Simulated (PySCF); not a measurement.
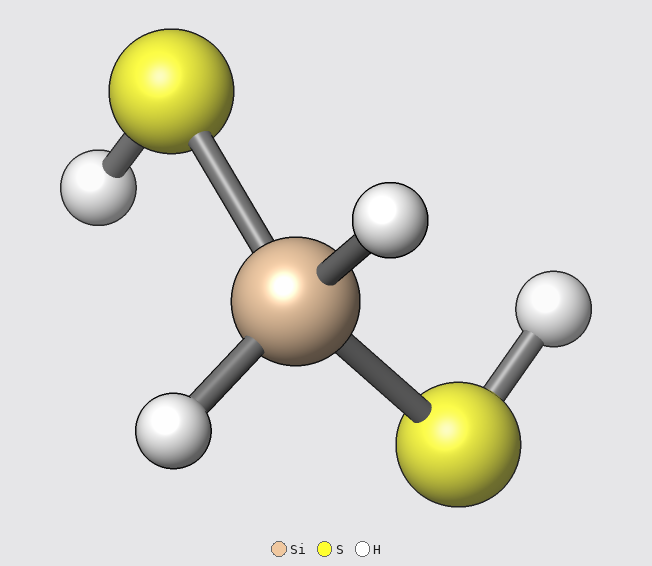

Ball-and-stick drawing of a structure. Every bond is drawn as one stick, whatever its order.

The geometry was computed by an optimisation with PBE0-D4/def2-TZVP. No frequency run is at hand to confirm it as a minimum.

Give the formula.

H₄S₂Si, 7 atoms: 4 hydrogen, 2 sulfur and 1 silicon.

How many bonds of each kind are drawn?

2 S–Si, 2 Si–H, 2 S–H. Sticks follow a distance rule.

Time and hardware: the PBE0-D4/def2-TZVP run behind this (7 atoms in its input) needed 2.6 min of wall time on 4 threads of Arm Neoverse V1. The host was shared with other jobs.
